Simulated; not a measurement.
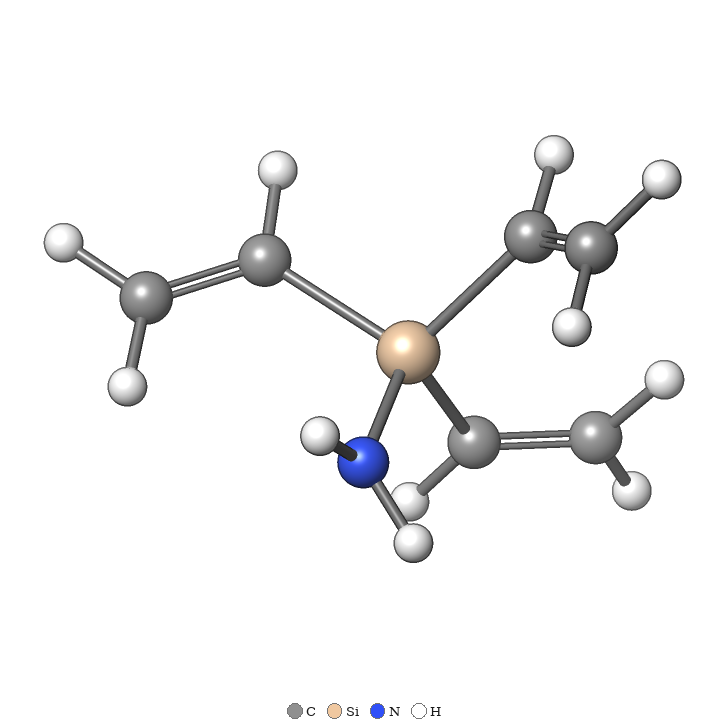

The picture shows the input geometry.

The calculation was set up as follows.

```yaml
crystal:
  periodic: [false, false, false]
  atoms:
    - {symbol: C, position_ang: [-1.947466, -0.103173, -1.922722]}
    - {symbol: C, position_ang: [-1.643760, 0.422138, -0.738540]}
    - {symbol: Si, position_ang: [-0.046738, 0.087060, 0.162561]}
    - {symbol: N, position_ang: [-0.444171, -0.791758, 1.584173]}
    - {symbol: C, position_ang: [0.772246, 1.681181, 0.673790]}
    - {symbol: C, position_ang: [0.712302, 2.173945, 1.908292]}
    - {symbol: C, position_ang: [1.117413, -0.807092, -0.992459]}
    - {symbol: C, position_ang: [1.469194, -2.079834, -0.831644]}
    - {symbol: H, position_ang: [-2.885384, 0.108186, -2.430000]}
    - {symbol: H, position_ang: [-1.264441, -0.773710, -2.437616]}
    - {symbol: H, position_ang: [-2.366853, 1.090861, -0.271974]}
    - {symbol: H, position_ang: [-1.204297, -1.450629, 1.575636]}
    - {symbol: H, position_ang: [0.257952, -1.040567, 2.261455]}
    - {symbol: H, position_ang: [1.330697, 2.244364, -0.073867]}
    - {symbol: H, position_ang: [0.166497, 1.658546, 2.693868]}
    - {symbol: H, position_ang: [1.196905, 3.106071, 2.187225]}
    - {symbol: H, position_ang: [1.544081, -0.266434, -1.838203]}
    - {symbol: H, position_ang: [2.154517, -2.588624, -1.504663]}
    - {symbol: H, position_ang: [1.081306, -2.670562, -0.005333]}
basis:
  gaussian: {orbitals: def2-SVP}
hamiltonian: {xc: {name: BLYP}, dispersion: d3bj}
md: {timestep: 1 fs, n_steps: 30, ensemble: nvt_langevin, temperature: 700, initial_velocities: maxwell_boltzmann, friction: 0.01, seed: 382}
```

It was started with:

```sh
dft run in.yaml --threads 4 --pin off --events-out ev --progress --plain --max-ram 66560MiB --backend cuda --devices 0, --max-vram 37GiB
```

Result (its end):

```
mean field -15754.47602069 eV, -578.9663149931 hartree, gradient 7.8e-6 eV, S^2 0.000000; 0 other end points of the search recorded, 0 dependent functions left out
the calculation of the forces begins
reference -15754.47643325 eV, -578.9663301542 hartree; 34, 34 occupied and 137, 137 virtual orbitals, 1954 factors
1954 factors; their error is unknown
mean field -15754.47602069 eV, -578.9663149931 hartree, gradient 1.7e-5 eV, S^2 0.000000; 1 other end points of the search recorded, 0 dependent functions left out
the calculation of the forces begins
reference -15754.47643325 eV, -578.9663301542 hartree; 34, 34 occupied and 137, 137 virtual orbitals, 1954 factors
md step    30: t =    30.00 fs  T =   436.7 K  F+E_penalty+E_count = -15755.55957902 eV  E_kin = 1.072542 eV  (35 SCF iters, 3 dispersion substeps)
Total energy: -15755.55999157 eV, -579.0061501882 hartree
Atom 0 at    -1.939985    -0.229603    -2.147927 Å, force     0.062834     0.656760     2.904244 eV/Å
Atom 1 at    -1.756887     0.332421    -0.900716 Å, force     0.971520    -0.150328     0.906078 eV/Å
Atom 2 at    -0.041405     0.107937     0.161888 Å, force    -0.914264     2.604895    -0.970563 eV/Å
Atom 3 at    -0.262516    -0.793950     1.618339 Å, force    -2.616006    -0.896224    -0.641527 eV/Å
Atom 4 at     0.802027     1.777748     0.786101 Å, force     0.241860     1.277614    -0.108945 eV/Å
Atom 5 at     0.659789     2.090851     2.107863 Å, force    -1.336724    -1.545557    -0.416725 eV/Å
Atom 6 at     1.093921    -0.631837    -1.050448 Å, force     0.096586    -3.503828    -0.015775 eV/Å
Atom 7 at     1.381914    -1.994057    -0.928750 Å, force     0.214592     3.489204    -0.300430 eV/Å
Atom 8 at    -2.903506     0.044200    -2.526495 Å, force    -0.868285    -0.222463    -1.263559 eV/Å
Atom 9 at    -1.317682    -1.047805    -2.533328 Å, force     0.187343     0.317529    -0.358696 eV/Å
Atom 10 at    -2.569325     0.982802    -0.403980 Å, force     0.898398    -0.566002    -0.944483 eV/Å
Atom 11 at    -0.896930    -1.616692     1.478895 Å, force     0.156280     0.716217     0.138414 eV/Å
Atom 12 at     0.535956    -1.191301     2.029745 Å, force     1.966930    -0.458786     1.024716 eV/Å
Atom 13 at     1.408731     2.577493     0.172398 Å, force    -0.781372    -1.675426     0.542004 eV/Å
Atom 14 at    -0.066178     1.447112     2.680963 Å, force     0.709657     0.290977    -0.017510 eV/Å
Atom 15 at     1.104319     2.890110     2.688769 Å, force     0.395616     0.709790    -0.064579 eV/Å
Atom 16 at     1.341496    -0.232928    -2.023482 Å, force     0.470463     0.791485    -0.461901 eV/Å
Atom 17 at     2.122689    -2.368939    -1.601482 Å, force     0.455355    -1.069219    -0.880868 eV/Å
Atom 18 at     1.119396    -2.540737    -0.051017 Å, force    -0.310782    -0.766638     0.930105 eV/Å
Dipole moment:     0.027150    -0.317395     0.003742 e Å
```

Self-consistency was reached.

Time and hardware: the calculation behind this (19 atoms in its input) took 30 s on one NVIDIA H100 GPU, with 4 threads of AMD EPYC 7R13. The host and GPU were shared, so the time is rough. The program was a development build.
